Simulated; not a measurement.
**Run report: SnH₄Cl, geometry relaxation**

SnH₄Cl, multiplicity 2, computed with UKS PBE0-D4/def2-SVP.

The input holds or restrains some coordinates. It belongs to a series of runs on one base structure; here: pulled along the bonds that form and break, towards end B. Figures and captions count atoms from 1; the log counts them from 0 in places.

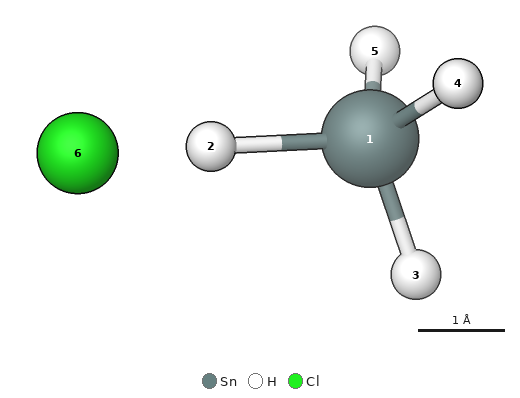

Fig. 1: The structure as given in the input (ball-and-stick view, seen at a tilt; atoms are numbered from 1 in the order of the input). Sticks mark near contacts.

### The input
```yaml
crystal:
  periodic: [false, false, false]
  atoms:
    - { symbol: Sn, position_ang: [0.0, 0.0, 0.0] }
    - { symbol: H, position_ang: [0.0, 0.0, 1.99] }
    - { symbol: H, position_ang: [1.6408, 0.0, -0.5794] }
    - { symbol: H, position_ang: [-0.8195, 1.4198, -0.5794] }
    - { symbol: H, position_ang: [-0.8195, -1.4198, -0.5794] }
    - { symbol: Cl, position_ang: [0.0, 0.0, 3.66] }
magnetization:
  spin_polarized: true
  initial_magnetization: 1
basis:
  gaussian: { orbitals: def2-SVP }
hamiltonian:
  xc: pbe0
  dispersion: d4
relax:
  f_tol: 0.15
  max_steps: 25
  restrain:
    - { distance: [1, 5], at: 1.37, k: 30.0 }
    - { distance: [0, 1], at: 2.94, k: 30.0 }
```

Command:
```bash
dft run input.yaml --threads 2 --pin off --max-ram 3072MiB --backend cpu --events-out ev --progress --plain --runs-dir out
```

### Log
```
The last accepted step is kept in [file] (removed where the run ends without a failure and the disk answers)
Engine: dft, x86_64-unknown-linux-gnu
Functional definition: PBE0
  parameter a = 0.25
  parameter kappa = 0.804
  parameter beta = 0.06672455060314922
  exchange = (1 - a)*pbe_x(kappa = kappa, mu = beta*pi^2/3) + a*exact_x
  correlation = pbe_c(beta = beta)
763 factors; integrals over basis functions are off by at most 4.2e-4 eV
mean field evaluation 1: about -18408.4057 eV, gradient 9.0e0 eV
mean field evaluation 2: about -18408.3776 eV, gradient 9.6e0 eV
mean field evaluation 4: about -18408.9286 eV, gradient 3.2e-1 eV
mean field evaluation 8: about -18408.9279 eV, gradient 7.7e-3 eV
mean field evaluation 16: about -18408.9279 eV, gradient 4.7e-5 eV
mean field -18408.92792791 eV, -676.5156233312 hartree, gradient 4.7e-5 eV, S^2 0.755956; 0 other end points of the search recorded, 0 dependent functions left out
the calculation of the forces begins
reference -18408.92795660 eV, -676.5156243856 hartree; 22, 21 occupied and 42, 43 virtual orbitals, 763 factors
relax step   1: F+E_penalty+E_count = -18408.99881060 eV  Δ(F+E_penalty+E_count) = +0.000e0 eV  max|allowed force component| = 1.673e0 eV/Å  E_restraint = 14.88750000 eV  max|allowed force component, restraints' pulls added| = 3.873e1 eV/Å  Δτ_max = 0.0000 Å  (27 SCF iters, accepted)
  distance H 1 - Cl 5 = 1.6700 Å
  distance Sn 0 - H 1 = 1.9900 Å
these checks for a lower state are left out or cut short: starts, cluster_reference, orbital_swaps, neighbouring_geometries, increment
763 factors; integrals over basis functions are off by at most 8.3e-4 eV
mean field -18409.26929557 eV, -676.5281683612 hartree, gradient 7.9e-5 eV, S^2 0.752426; 0 other end points of the search recorded, 0 dependent functions left out
the calculation of the forces begins
reference -18409.26932490 eV, -676.5281694392 hartree; 22, 21 occupied and 42, 43 virtual orbitals, 763 factors
relax step   2: F+E_penalty+E_count = -18409.34368709 eV  Δ(F+E_penalty+E_count) = -3.449e-1 eV  max|allowed force component| = 2.052e0 eV/Å  E_restraint = 5.16617512 eV  max|allowed force component, restraints' pulls added| = 2.188e1 eV/Å  Δτ_max = 0.1949 Å  (29 SCF iters, accepted)
  distance H 1 - Cl 5 = 1.4546 Å
  distance Sn 0 - H 1 = 2.3593 Å
these checks for a lower state are left out or cut short: starts, cluster_reference, orbital_swaps, neighbouring_geometries, increment
765 factors; integrals over basis functions are off by at most 3.4e-4 eV
mean field -18409.33099228 eV, -676.5304356737 hartree, gradient 5.0e-5 eV, S^2 0.752565; 0 other end points of the search recorded, 0 dependent functions left out
the calculation of the forces begins
reference -18409.33102213 eV, -676.5304367704 hartree; 22, 21 occupied and 42, 43 virtual orbitals, 765 factors
relax step   3: F+E_penalty+E_count = -18409.40204235 eV  Δ(F+E_penalty+E_count) = -5.836e-2 eV  max|allowed force component| = 8.835e-1 eV/Å  E_restraint = 0.81962231 eV  max|allowed force component, restraints' pulls added| = 5.616e0 eV/Å  Δτ_max = 0.1947 Å  (29 SCF iters, accepted)
  distance H 1 - Cl 5 = 1.2822 Å
  distance Sn 0 - H 1 = 2.7234 Å
these checks for a lower state are left out or cut short: starts, cluster_reference, orbital_swaps, neighbouring_geometries, increment
763 factors; integrals over basis functions are off by at most 1.3e-3 eV
mean field evaluation 32: about -18409.3641 eV, gradient 4.4e-2 eV
mean field -18409.36267978 eV, -676.5316001676 hartree, gradient 2.3e-5 eV, S^2 0.752128; 0 other end points of the search recorded, 0 dependent functions left out
the calculation of the forces begins
reference -18409.36271119 eV, -676.5316013222 hartree; 22, 21 occupied and 42, 43 virtual orbitals, 763 factors
relax step   4: F+E_penalty+E_count = -18409.42890209 eV  Δ(F+E_penalty+E_count) = -2.686e-2 eV  max|allowed force component| = 9.738e-1 eV/Å  E_restraint = 0.02760649 eV  max|allowed force component, restraints' pulls added| = 5.333e-1 eV/Å  Δτ_max = 0.1946 Å  (29 SCF iters, accepted)
  distance H 1 - Cl 5 = 1.3344 Å
  distance Sn 0 - H 1 = 2.9160 Å
these checks for a lower state are left out or cut short: starts, cluster_reference, orbital_swaps, neighbouring_geometries, increment
763 factors; integrals over basis functions are off by at most 1.3e-3 eV
mean field -18409.44108283 eV, -676.5344814268 hartree, gradient 1.4e-5 eV, S^2 0.751182; 0 other end points of the search recorded, 0 dependent functions left out
the calculation of the forces begins
reference -18409.44111438 eV, -676.5344825860 hartree; 22, 21 occupied and 42, 43 virtual orbitals, 763 factors
relax step   5: F+E_penalty+E_count = -18409.50623608 eV  Δ(F+E_penalty+E_count) = -7.733e-2 eV  max|allowed force component| = 1.114e0 eV/Å  E_restraint = 0.02145588 eV  max|allowed force component, restraints' pulls added| = 7.874e-1 eV/Å  Δτ_max = 0.1819 Å  (28 SCF iters, accepted)
  distance H 1 - Cl 5 = 1.3343 Å
  distance Sn 0 - H 1 = 2.9276 Å
these checks for a lower state are left out or cut short: starts, cluster_reference, orbital_swaps, neighbouring_geometries, increment
763 factors; integrals over basis functions are off by at most 1.3e-3 eV
mean field -18409.46214280 eV, -676.5352553664 hartree, gradient 5.3e-5 eV, S^2 0.751217; 0 other end points of the search recorded, 0 dependent functions left out
the calculation of the forces begins
reference -18409.46217457 eV, -676.5352565337 hartree; 22, 21 occupied and 42, 43 virtual orbitals, 763 factors
relax step   6: F+E_penalty+E_count = -18409.52727797 eV  Δ(F+E_penalty+E_count) = -2.104e-2 eV  max|allowed force component| = 1.078e0 eV/Å  E_restraint = 0.01967960 eV  max|allowed force component, restraints' pulls added| = 5.233e-2 eV/Å  Δτ_max = 0.0427 Å  (26 SCF iters, accepted)
  distance H 1 - Cl 5 = 1.3339 Å
  distance Sn 0 - H 1 = 2.9377 Å
763 factors; integrals over basis functions are off by at most 1.3e-3 eV
mean field evaluation 64: about -18409.4621 eV, gradient 1.8e-3 eV
```

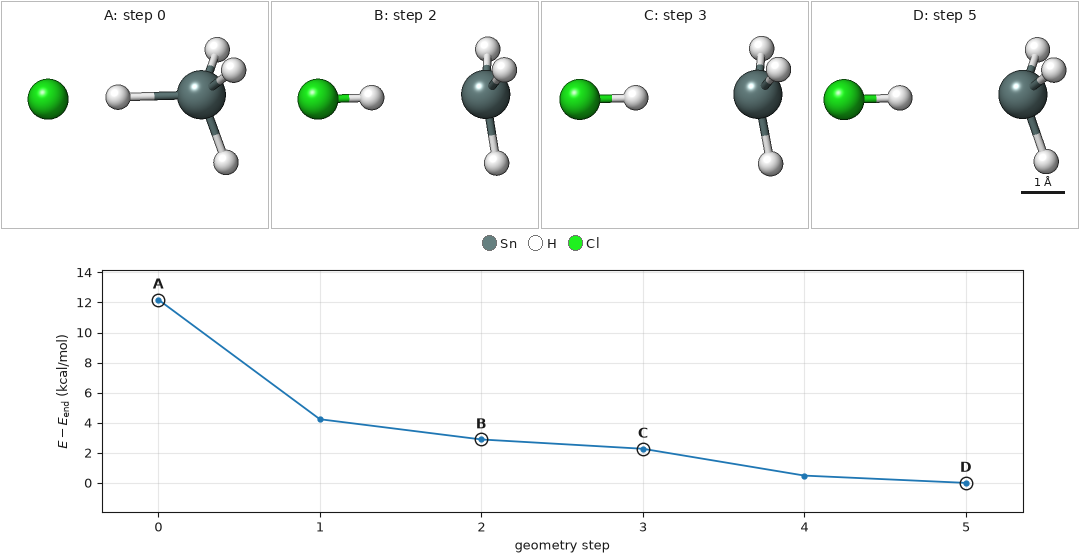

Fig. 2: Frames of the restrained relaxation (ball-and-stick view, seen at a tilt) above the curves, on which the letters mark them (the first geometry is step 0 here and step 1 in the log).

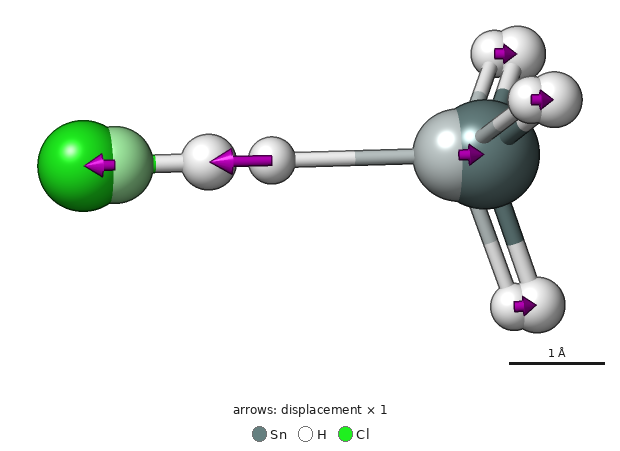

Fig. 3: Start (faint) and end (solid) with the displacements as pink arrows, at true length (ball-and-stick view, seen at a tilt). The two geometries are laid on each other by the best rigid fit. H2 moves most after the best rigid fit: 0.67 Å. Largest moves by element: H 0.67 Å, Cl 0.34 Å, Sn 0.28 Å. Among the contacts that change: Sn1–H2 1.990 → 2.938 Å, H2–Cl6 1.670 → 1.334 Å, Sn1–H3 1.740 → 1.717 Å. Bonds break: Sn1–H2 (1.99 → 2.94 Å). The energy falls by 12.2 kcal/mol in 5 geometry steps. Largest force component: 1.7 eV/Å at the start, 1.1 eV/Å at the end. (Atoms are counted from 1 in the order of the input.)

```
mean field -18409.46214280 eV, -676.5352553664 hartree, gradient 5.3e-5 eV, S^2 0.751217; 1 other end points of the search recorded, 0 dependent functions left out
the calculation of the forces begins
reference -18409.46217457 eV, -676.5352565337 hartree; 22, 21 occupied and 42, 43 virtual orbitals, 763 factors
Total energy: -18409.52730973 eV, -676.5376502068 hartree
Atom 0 at     0.000750    -0.000000    -0.275637 Å, force     0.000145     0.000000     0.018055 eV/Å
Atom 1 at    -0.001835     0.000000     2.662016 Å, force     0.002511     0.000000     1.001985 eV/Å
Atom 2 at     1.627687    -0.000000    -0.823774 Å, force     0.026358    -0.000000     0.019655 eV/Å
Atom 3 at    -0.812877     1.409020    -0.823337 Å, force    -0.013372     0.023242     0.019227 eV/Å
Atom 4 at    -0.812877    -1.409020    -0.823337 Å, force    -0.013372    -0.023242     0.019227 eV/Å
Atom 5 at     0.000952    -0.000000     3.995868 Å, force    -0.002270    -0.000000    -1.078151 eV/Å
Dipole moment:    -0.000397     0.000000    -0.407443 e Å
```

### Trajectory as extended XYZ (Å, eV, eV/Å), 6 frames, from step=1 to step=6
```
6
Properties=species:S:1:pos:R:3:forces:R:3 step=1 energy=-18408.99881
Sn    0.0000    0.0000    0.0000    0.0162   0.0000  -0.3010
H     0.0000    0.0000    1.9900    0.0001   0.0000   1.2312
H     1.6408    0.0000   -0.5794   -0.2919   0.0000   0.2511
H    -0.8195    1.4198   -0.5794    0.1379  -0.2387   0.2457
H    -0.8195   -1.4198   -0.5794    0.1379   0.2387   0.2457
Cl    0.0000    0.0000    3.6600   -0.0001   0.0000  -1.6727
6
Properties=species:S:1:pos:R:3:forces:R:3 step=2 energy=-18409.34369
Sn    0.0002    0.0000   -0.1743    0.0141   0.0000   0.6499
H     0.0000    0.0000    2.1849    0.0001   0.0000   1.9153
H     1.6417    0.0000   -0.5794    0.2201   0.0000  -0.1688
H    -0.8200    1.4207   -0.5795   -0.1171   0.2033  -0.1724
H    -0.8200   -1.4207   -0.5795   -0.1171  -0.2033  -0.1724
Cl    0.0000    0.0000    3.6395   -0.0001   0.0000  -2.0516
6
Properties=species:S:1:pos:R:3:forces:R:3 step=3 energy=-18409.40204
Sn    0.0005    0.0000   -0.3437    0.0043   0.0000   0.8835
H    -0.0001    0.0000    2.3797    0.0000   0.0000  -0.6858
H     1.6581    0.0000   -0.5953    0.3182   0.0000  -0.2979
H    -0.8283    1.4351   -0.5954   -0.1613   0.2801  -0.2987
H    -0.8283   -1.4351   -0.5954   -0.1613  -0.2801  -0.2987
Cl    0.0000    0.0000    3.6619    0.0000   0.0000   0.6976
6
Properties=species:S:1:pos:R:3:forces:R:3 step=4 energy=-18409.42890
Sn    0.0006    0.0000   -0.3940   -0.0003   0.0000   0.8216
H    -0.0003    0.0000    2.5220    0.0004   0.0000   0.8825
H     1.6763    0.0000   -0.6909   -0.0153   0.0000  -0.2434
H    -0.8374    1.4512   -0.6909    0.0078  -0.0131  -0.2434
H    -0.8374   -1.4512   -0.6909    0.0078   0.0131  -0.2434
Cl    0.0001    0.0000    3.8564   -0.0003   0.0000  -0.9738
6
Properties=species:S:1:pos:R:3:forces:R:3 step=5 energy=-18409.50624
Sn    0.0012    0.0000   -0.2329   -0.0001   0.0000  -0.4145
H    -0.0023    0.0000    2.6947    0.0029   0.0000   1.0468
H     1.6108    0.0000   -0.8606   -0.0120   0.0000   0.1610
H    -0.8044    1.3940   -0.8591    0.0059  -0.0088   0.1604
H    -0.8044   -1.3940   -0.8591    0.0059   0.0088   0.1604
Cl    0.0008    0.0000    4.0289   -0.0026   0.0000  -1.1141
6
Properties=species:S:1:pos:R:3:forces:R:3 step=6 energy=-18409.52728
Sn    0.0008    0.0000   -0.2756    0.0001   0.0000   0.0181
H    -0.0018    0.0000    2.6620    0.0025   0.0000   1.0020
H     1.6277    0.0000   -0.8238    0.0264   0.0000   0.0197
H    -0.8129    1.4090   -0.8233   -0.0134   0.0232   0.0192
H    -0.8129   -1.4090   -0.8233   -0.0134  -0.0232   0.0192
Cl    0.0010    0.0000    3.9959   -0.0023   0.0000  -1.0782
```

### Summary

```tsv
quantity	value
outcome	converged under the restraints of the input
total energy	−18409.5273 eV
mean-field energy	−18409.4622 eV
⟨S²⟩	0.751
largest force (length of the vector) at the end, held atoms and coordinates included	1.078 eV/Å
hardware	2 threads of Intel Xeon (Sapphire Rapids), 64 GiB of memory available, shared host
wall time	10 s (CPU time 19 s)
peak memory	0.19 GiB
```
